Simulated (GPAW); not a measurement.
# Deformation density of MnO₂

MnO₂ in the trigonal space group P3̄m1, a = 2.894 Å and c = 5.313 Å. Plotted is the PBE density from GPAW (a 550 eV cutoff and 7 × 7 × 4 k-points) minus the superposed densities of free spherical atoms, in a plane that holds the shortest Mn–O distance. The geometry is the one relaxed with PBE. The run is spin-polarised and started ferromagnetic. Orange marks more electrons than in the free atoms, purple fewer; grey discs hide the 0.65 Å about each nucleus in or near the plane.

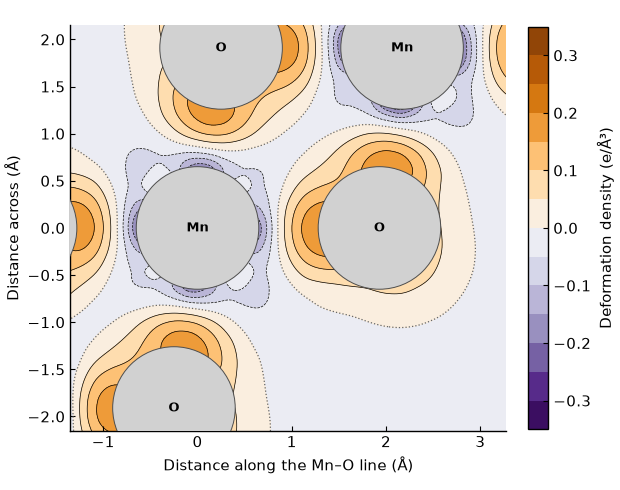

Mn and O are 1.93 Å apart. Halfway between them the deformation density is 0.089 e/Å³. This pile-up between the nuclei is the sign of a covalent bond. Summed over the region nearest to each atom, the charges are O −0.17 e and Mn +0.33 e (positive: electrons lost). Charges counted in this way are much smaller than oxidation numbers. In the whole cell, more than half an ångström from the nuclei, the deformation density runs from −0.433 to 0.305 e/Å³. The run says nothing on whether this crystal structure is the stable one.

Values given without a source come from calculations.

The run (GPAW, SCF and density, PBE, spin-polarised, MnO2, 3 atoms, k-mesh 7×7×4, cutoff 550 eV) took 8.7 s on 4 MPI ranks of Arm Neoverse V2, shared host.
